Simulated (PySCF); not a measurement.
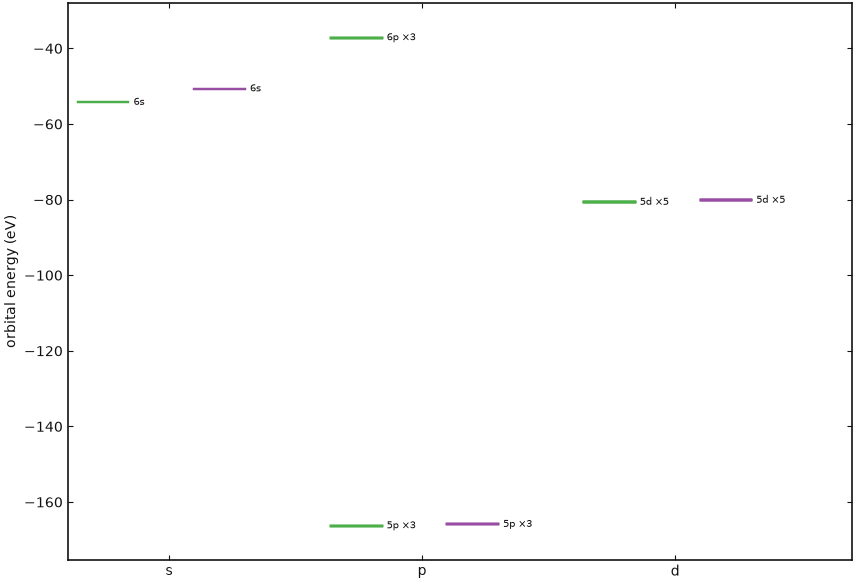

Fig. 1: Orbital energies of the mean field, from the top down to −166.2 eV, by angular momentum, α spin at the left of each column and β at the right; ×n counts the orbitals under one label. The highest filled orbital is 6p α at −37.1 eV, the lowest empty one p β at −32.2 eV.

# Rn³⁺: atomic calculation

- system: Rn³⁺, configuration 1s2 2s2 2p6 3s2 3p6 3d10 4s2 4p6 4d10 4f14 5s2 5p6 5d10 6s2 6p3, multiplicity 4.
- method: unrestricted B97-3, x2c-TZVPPall plus 1 even-tempered diffuse shell per l, spin-free X2C-1e, Gaussian nucleus (PySCF)

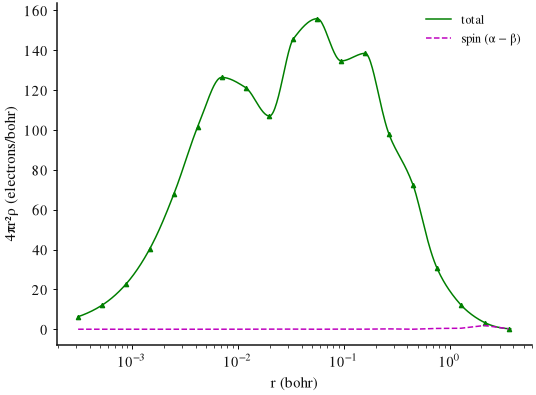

Fig. 2: Spherically averaged radial density 4πr²ρ of the mean field and its spin part; markers are the stored points, which are sparse, and the line is a monotone interpolation between them. The largest stored value is 156 electrons/bohr at r = 0.056 bohr. Root-mean-square radii of the shells: 4f 0.443, 5s 0.816, 5p 0.921, 5d 1.14, 6s 1.89, 6p 2.26 bohr.

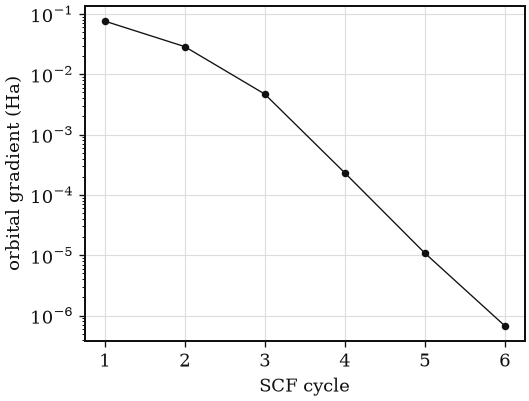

Fig. 3: Convergence: orbital gradient against the SCF cycle. The residual falls at every step. It goes from 0.076 to 6.8×10⁻⁷ in 6 steps.

These pictures come from the run below.

Input file:
```python
from pyscf import gto, scf, dft, mp, cc
import basis_set_exchange as bse
mol = gto.M(atom="Rn 0 0 0", charge=3, spin=3, symmetry="D2h",
            basis=gto.basis.parse(bse.get_basis("x2c-TZVPPall", elements=["Rn"], fmt="nwchem", augment_diffuse=1)),
            nucmod="G")
mf = dft.UKS(mol, xc="HYB_GGA_XC_B97_3").sfx2c1e()
mf.irrep_nelec = {'Ag': (12, 12), 'B1g': (3, 3), 'B2g': (3, 3), 'B3g': (3, 3), 'Au': (1, 1), 'B1u': (7, 6), 'B2u': (7, 6), 'B3u': (7, 6)}
mf.kernel()
```

The script is an equivalent of what the driver set up; the driver started from orbitals of its own, so the log can be shorter than this script's would be, and it computed the properties (radii, ⟨L²⟩, response) afterwards. It held the occupations shell by shell, which the script's counts by irreducible representation don't always enforce.

The program's output (extracts):
```
damping factor = 0
level_shift factor = 0
DIIS = <class 'pyscf.scf.diis.CDIIS'>
diis_start_cycle = 1
diis_space = 10
diis_damp = 0
SCF conv_tol = 1e-09
SCF conv_tol_grad = None
number electrons alpha = 43  beta = 40
XC functionals = HYB_GGA_XC_B97_3
    T. W. Keal and D. J. Tozer.,  J. Chem. Phys. 123, 121103 (2005)
cycle= 1 E= -23559.7988473988  delta_E= -0.0159  |g|= 0.0763  |ddm|= 0.425
cycle= 2 E= -23559.7990402097  delta_E= -0.000193  |g|= 0.0288  |ddm|= 0.0513
cycle= 3 E= -23559.7990787185  delta_E= -3.85e-05  |g|= 0.00471  |ddm|= 0.016
cycle= 4 E= -23559.7990810488  delta_E= -2.33e-06  |g|= 0.000233  |ddm|= 0.00557
cycle= 5 E= -23559.7990810595  delta_E= -1.08e-08  |g|= 1.09e-05  |ddm|= 0.000377
cycle= 6 E= -23559.7990810596  delta_E= -2.91e-11  |g|= 6.78e-07  |ddm|= 3.9e-05
converged SCF energy = -23559.7990810596  <S^2> = 3.751132  2S+1 = 4.0005659
```

Key numbers:

- outcome: converged
- total energy: −23559.7991 hartree
- ⟨S²⟩: 3.751
- static polarisability: 11.0 bohr³
- C₆ of the like pair: 79.3 hartree bohr⁶
- SCF iterations: 6
- hardware: 1 CPU thread, shared host
- CPU time: 28 s (integrals apart)

Remarks:

Radii and densities are those of the two-component orbitals, without the picture-change correction, so the innermost s shells come out slightly too small (about 1 % for 1s near Z = 40, more for heavier atoms).
